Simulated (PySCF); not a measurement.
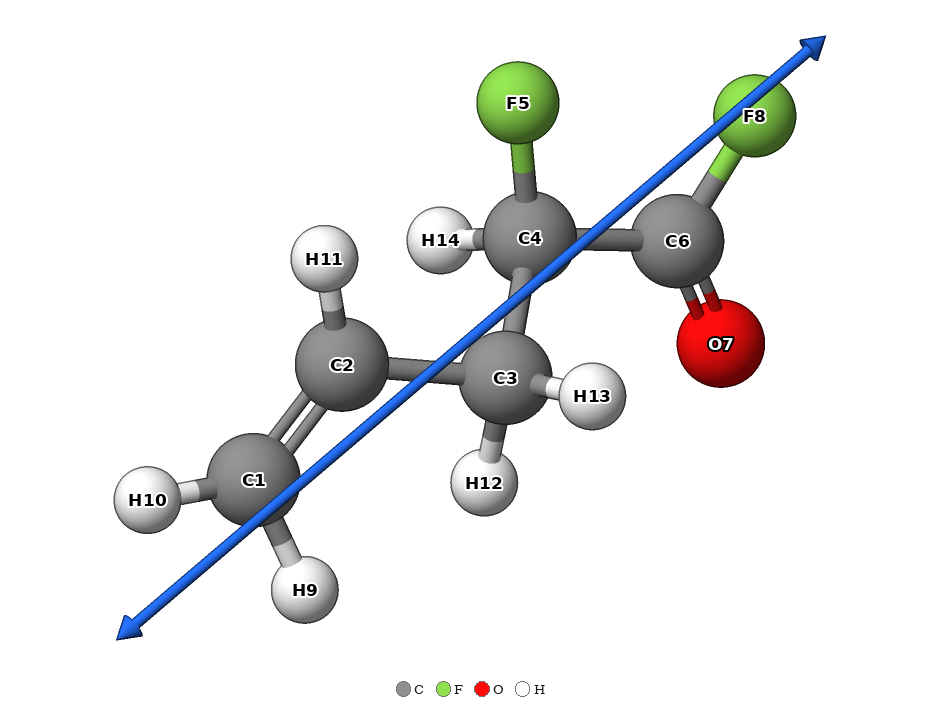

The double arrow shows the direction of the transition dipole to excited singlet state 4 (its length means nothing). Geometry: a distorted geometry made from a computed GFN2-xTB structure, not a minimum. Properties computed with TDDFT B3LYP/def2-SVPD, vertical, gas phase, core orbitals frozen in the response (PySCF 2.14.0).

### How is the transition polarised?

Close to the long direction C1···F8.

### Where does the transition lie, and how strong is it?

7.36 eV (168 nm), oscillator strength 0.076, mainly HOMO−2 → LUMO (weight 0.52); transition dipole 1.65 D.

Run time: the TDDFT B3LYP/def2-SVPD run behind this (14 atoms in its input) took 30 s of wall time on one thread (processor not recorded).
